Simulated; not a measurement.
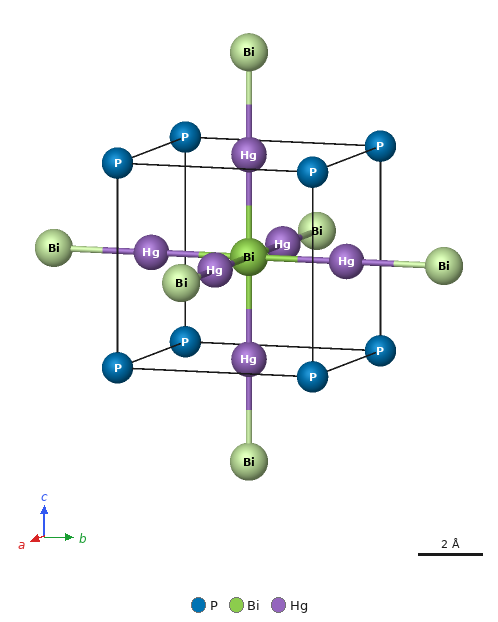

*The input geometry (ball-and-stick view of the cell of the calculation, seen slightly off an axis; neighbours outside the cell are drawn fainter).*

## Run report: Hg₃BiP, single-point calculation

System: Hg₃BiP (Pm-3m, 5 atoms in the cell).
Method: DFT PBE, scalar-relativistic, plane waves, PAW, no spin polarisation.

The input
```yaml
crystal:
  lattice:
    - [6.5500146218, 0.0, 0.0]
    - [0.0, 6.5500146218, 0.0]
    - [0.0, 0.0, 6.5500146218]
  atoms:
    - { symbol: P, position: [0.0, 0.0, 0.0] }
    - { symbol: Bi, position: [0.5, 0.5, 0.5] }
    - { symbol: Hg, position: [0.5, 0.5, 0.0] }
    - { symbol: Hg, position: [0.5, 0.0, 0.5] }
    - { symbol: Hg, position: [0.0, 0.5, 0.5] }
basis:
  ecutwfc: 420
kpoints:
  mp_grid: { grid: [4, 4, 4] }
hamiltonian:
  xc: pbe
scf:
  occupations: { method: gaussian, width: 0.05 }
output:
  forces: true
  stress: true
  eigenvalues: true
```

Hardware: 1 thread of Intel Xeon @ 2.50GHz (Skylake/Cascade Lake), 128 GiB of memory available, shared host.

Launch command:
```bash
dft run input.yaml --threads 1 --pin off --max-ram 1228MiB --backend cpu --events-out ev --progress --plain --runs-dir out
```

Output
```
Engine: dft, x86_64-unknown-linux-gnu
Pseudopotentials: kind: paw
Pseudopotential: P, paw, valence charge 5, recommended cutoff 420 eV (normal), P.paw
Pseudopotential: Bi, paw, valence charge 15, recommended cutoff 420 eV (normal), Bi.paw
Pseudopotential: Hg, paw, valence charge 20, recommended cutoff 420 eV (normal), Hg.paw
Functional definition: PBE
  parameter kappa = 0.804
  parameter beta = 0.06672455060314922
  exchange = pbe_x(kappa = kappa, mu = beta*pi^2/3)
  correlation = pbe_c(beta = beta)
Crystal: 5 atoms, lattice volume = 281.013 Å³
Basis set: ecut = 420 eV, 5449 PW (Γ), exchange–correlation on 90×90×90 points (8 copies of the dense FFT grid, shifted against one another)
Bands: 48, of which v1, the nominal top of the filled ones, is band 40 counted from 1 (39 counted from 0)
Symmetry: 48 space group operations
Space group: Pm-3m (ITA 221), of the structure as read, at distance tolerance 6.6e-5 Å
k-points: 10 of 64
Non-local potential: P, projectors of the file, l = 0: 2, l = 1: 2, l = 2: 2
Non-local potential: Bi, projectors of the file, l = 0: 2, l = 1: 2, l = 2: 2, l = 3: 2
Non-local potential: Hg, projectors of the file, l = 0: 3, l = 1: 2, l = 2: 2, l = 3: 1
PAW form: soft (Blöchl's): semilocal exchange-correlation on the pseudo side does not see the compensation charge
PAW one-centre angular grid: P, 110 points (default); XC on 64 Gauss nodes
PAW one-centre angular grid: Bi, 590 points (default); XC on 64 Gauss nodes
PAW one-centre angular grid: Hg, 590 points (default); XC on 64 Gauss nodes
Initial density: superposition of atomic densities (neutral atoms: chi_scale 0, normalization atom), corrected by the library's trained network
Initial wavefunctions: pseudopotential atomic-orbital guess
Functional: x = pbe(κ = 0.804, μ = 0.2195149727645171), c = pbe(β = 0.06672455060314922)
SCF iter   1: F=—  HF=-54587.059657 eV  |F-HF|=—  |Δ(HF+E_count)|=         —  Δρ=1.07e-2  dr2=2.08e0  ethr=1.77e-3  ⟨swp⟩=9.0  Hψ=1918  notcnv=0  defer=5
preconditioner: auto → LDOS  [metal: Δε(μ)=0.004 eV  Ē_g=7.632 eV  σ=0.050 eV  W_gap=0.05  n_scr=56 (ndim 8)  ℏωp=15.0 eV  f_vac=0.304  D(μ)=33.02/eV (n_scr^D=460)  β→1.0]
SCF iter   2: F=—  HF=-54586.951652 eV  |F-HF|=—  |Δ(HF+E_count)|=   1.08e-1  Δρ=9.18e-3  dr2=1.53e0  ethr=1.77e-3  ⟨swp⟩=2.0  Hψ=617  notcnv=0  defer=14
SCF iter   3: F=—  HF=-54586.961649 eV  |F-HF|=—  |Δ(HF+E_count)|=   1.00e-2  Δρ=3.60e-3  dr2=2.32e-1  ethr=1.77e-3  ⟨swp⟩=2.0  Hψ=504  notcnv=0  defer=14
SCF iter   4: F=—  HF=-54586.957781 eV  |F-HF|=—  |Δ(HF+E_count)|=   3.87e-3  Δρ=2.16e-3  dr2=9.18e-2  ethr=2.89e-4  ⟨swp⟩=1.6  Hψ=555  notcnv=0  defer=14
SCF iter   5: F=—  HF=-54586.955890 eV  |F-HF|=—  |Δ(HF+E_count)|=   1.89e-3  Δρ=4.66e-4  dr2=3.27e-3  ethr=1.15e-4  ⟨swp⟩=1.3  Hψ=478  notcnv=0  defer=14
SCF iter   6: F=—  HF=-54586.955982 eV  |F-HF|=—  |Δ(HF+E_count)|=   9.18e-5  Δρ=3.99e-4  dr2=3.01e-3  ethr=4.09e-6  ⟨swp⟩=2.0  Hψ=517  notcnv=0  defer=14
SCF iter   7: F=—  HF=-54586.956084 eV  |F-HF|=—  |Δ(HF+E_count)|=   1.02e-4  Δρ=1.70e-4  dr2=5.77e-4  ethr=3.76e-6  ⟨swp⟩=1.0  Hψ=466  notcnv=0  defer=14
SCF iter   8: F=—  HF=-54586.956060 eV  |F-HF|=—  |Δ(HF+E_count)|=   2.36e-5  Δρ=3.43e-5  dr2=2.27e-5  ethr=7.21e-7  ⟨swp⟩=1.3  Hψ=472  notcnv=0  defer=14
SCF iter   9: F=—  HF=-54586.956026 eV  |F-HF|=—  |Δ(HF+E_count)|=   3.45e-5  Δρ=1.83e-5  dr2=5.81e-6  ethr=2.83e-8  ⟨swp⟩=2.2  Hψ=625  notcnv=0  defer=14
SCF iter  10: F=—  HF=-54586.956026 eV  |F-HF|=—  |Δ(HF+E_count)|=   1.47e-7  Δρ=3.64e-6  dr2=2.47e-7  ethr=7.26e-9  ⟨swp⟩=1.3  Hψ=494  notcnv=0  defer=14
SCF iter  11: F=-54586.956026 eV  HF=-54586.956026 eV  |F-HF|=1.32e-8  |Δ(HF+E_count)|=   9.31e-9  Δρ=8.54e-7  dr2=1.48e-8  ethr=1.25e-10  ⟨swp⟩=11.2  Hψ=1887  notcnv=0
SCF 1 converged in 11 iterations: F = -54586.956026 eV  dr2 = 1.48e-8
  greatest PAW one-centre occupation: 1.000 electrons in one spin orbital (limit 2), on the Hg atom at site 4 (counted from 0), in its partial waves of l = 0
```

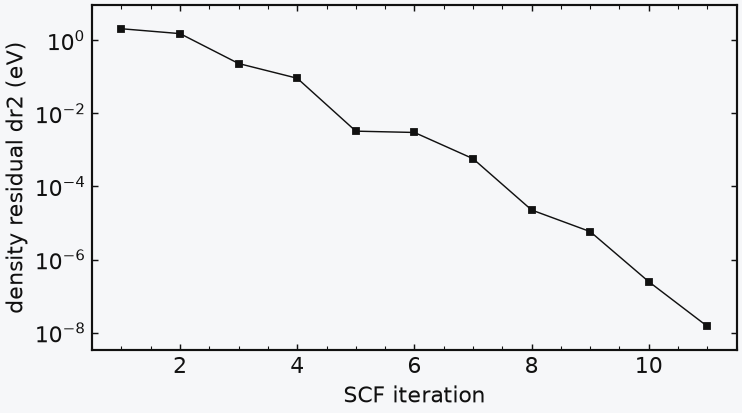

*Convergence of the self-consistent field: density residual dr2 against the SCF iteration.*

The residual falls at every step.

```
SCF converged after 11 iterations
Free energy (F): -54586.956026 eV
Harris-Foulkes:  -54586.956026 eV  (|F-HF|=1.32e-8)
Internal energy: -54586.919495 eV  (E = F + TS)
E sigma→0 (E₀):  -54586.937760 eV
Entropy (-TS):   -0.036530 eV (-7.306 meV/atom)
Fermi energy:    2.773099 eV
--- Per-component energies (eV) ---
  E_band       = -2067.247633
  E_kinetic    = 2174.054506
  E_local      = -15300.796073  (includes V_loc(G=0)·N_el)
  E_nonlocal   = 812.862338
  E_hartree    = 6425.379452
  E_xc         = -863.423255
  E_vxc        = -976.703343  (∫ρ·V_xc dr)
  E_paw        = -41069.802734  (= ΣΔE_a)
  E_vpaw       = -1627.417246  (= ΣTr[D̂ρ^β])
  E_aug_tail   = 0.002361  (compensation charges beyond the density's cutoff)
  E_ewald      = -6765.196091
  E_smearing   = -0.036530  (= −TS)
  E_closure    = 0.000000  (closes the sum)
  Σ components = -54586.956026   (vs F -54586.956026, Δ=0.00e0)
--- Forces (eV/Å), atoms counted from 1 ---
  atom   1  P     -0.00000000     0.00000000    -0.00000000
  atom   2  Bi     0.00000000    -0.00000000     0.00000000
  atom   3  Hg     0.00000000    -0.00000000     0.00000000
  atom   4  Hg    -0.00000000    -0.00000000     0.00000000
  atom   5  Hg     0.00000000     0.00000000     0.00000000
  max |Σ_I F_I| component: 3.07e-28 eV/Å
--- Stress (GPa, compression-positive) ---
       -2.465715       0.000000       0.000000
        0.000000      -2.465715       0.000000
        0.000000       0.000000      -2.465715
  P = ⅓ Tr σ = -2.4657 GPa (-24.657 kbar)
--- Band table (eV; the first three rows and the last of 10) ---
  k-point 0: bands = ["-111.4893", "-111.4893", "-111.4893", "-59.9802", "-59.9802", "-59.9802", "-59.9211", "-59.9211", "-59.9211", "-59.9211", "-59.9211", "-59.9211", "-20.2663", "-20.2663", "-20.2609", "-20.2609", "-20.2609", "-8.1056", "-5.4966", "-3.4400", "-3.4400", "-3.4400", "-3.4339", "-3.4339", "-3.2961", "-3.2961", "-3.2943", "-3.2943", "-3.2943", "-3.2611", "-3.2611", "-3.2611", "-3.2221", "-3.1447", "-0.0651", "0.2087", "0.2087", "1.1094", "1.1094", "1.1094", "2.7926", "2.7926", "2.7926", "7.0324", "7.0324", "7.0324", "7.0897", "7.0897"]
  k-point 1: bands = ["-111.4893", "-111.4893", "-111.4893", "-59.9802", "-59.9802", "-59.9802", "-59.9212", "-59.9211", "-59.9211", "-59.9211", "-59.9211", "-59.9211", "-20.2663", "-20.2656", "-20.2609", "-20.2609", "-20.2609", "-8.0655", "-5.4935", "-3.5176", "-3.4389", "-3.4336", "-3.4242", "-3.4242", "-3.3213", "-3.3213", "-3.2945", "-3.2943", "-3.2860", "-3.2623", "-3.2621", "-3.2621", "-3.2307", "-3.1995", "-0.6750", "-0.0176", "0.2201", "1.1900", "1.1900", "2.5966", "2.7797", "2.7797", "2.9973", "6.5050", "6.5587", "6.6125", "6.6125", "6.9069"]
  k-point 2: bands = ["-111.4893", "-111.4893", "-111.4893", "-59.9802", "-59.9802", "-59.9802", "-59.9211", "-59.9211", "-59.9211", "-59.9211", "-59.9211", "-59.9211", "-20.2663", "-20.2649", "-20.2609", "-20.2609", "-20.2609", "-8.0236", "-5.4906", "-3.6321", "-3.4376", "-3.4334", "-3.3857", "-3.3857", "-3.3708", "-3.3708", "-3.2944", "-3.2930", "-3.2704", "-3.2635", "-3.2629", "-3.2629", "-3.2449", "-3.2322", "-1.0000", "-0.0721", "0.2317", "1.2771", "1.2771", "2.7596", "2.7596", "2.9601", "4.5112", "6.1368", "6.2442", "6.3218", "6.3218", "6.7440"]
  k-point 9: bands = ["-111.4893", "-111.4893", "-111.4893", "-59.9803", "-59.9802", "-59.9802", "-59.9212", "-59.9212", "-59.9212", "-59.9211", "-59.9211", "-59.9211", "-20.2642", "-20.2642", "-20.2608", "-20.2608", "-20.2608", "-7.8475", "-5.4846", "-3.6814", "-3.6814", "-3.6814", "-3.3774", "-3.3774", "-3.3774", "-3.3681", "-3.3681", "-3.3681", "-3.2872", "-3.2482", "-3.2482", "-3.2469", "-3.2469", "-3.2469", "-0.8559", "-0.8559", "-0.8559", "2.4701", "2.4701", "2.4701", "4.7703", "4.7703", "4.7703", "5.3050", "5.3050", "5.3050", "6.2624", "7.1037"]
```

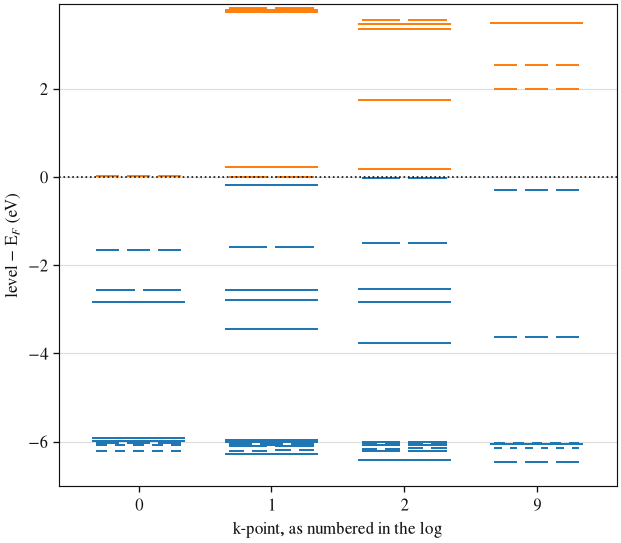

*Kohn–Sham levels near the Fermi level (dotted) at the few k-points that the log prints; levels within 0.02 eV of each other stand side by side.*

The system is metallic on the full mesh.

Results in brief

```csv
quantity,value
outcome,converged
space group (tolerance 0.01 Å),Pm-3m (221)
electrons treated,80
free energy,−54586.9560 eV
Fermi energy,2.773 eV
gap on the k-point mesh,none (metallic)
pressure,−2.47 GPa
largest force (length of the vector),under 0.001 eV/Å
wall time,11 s
peak memory,0.55 GiB
```

Remarks

Spin–orbit coupling is left out, which matters for Bi and Hg.
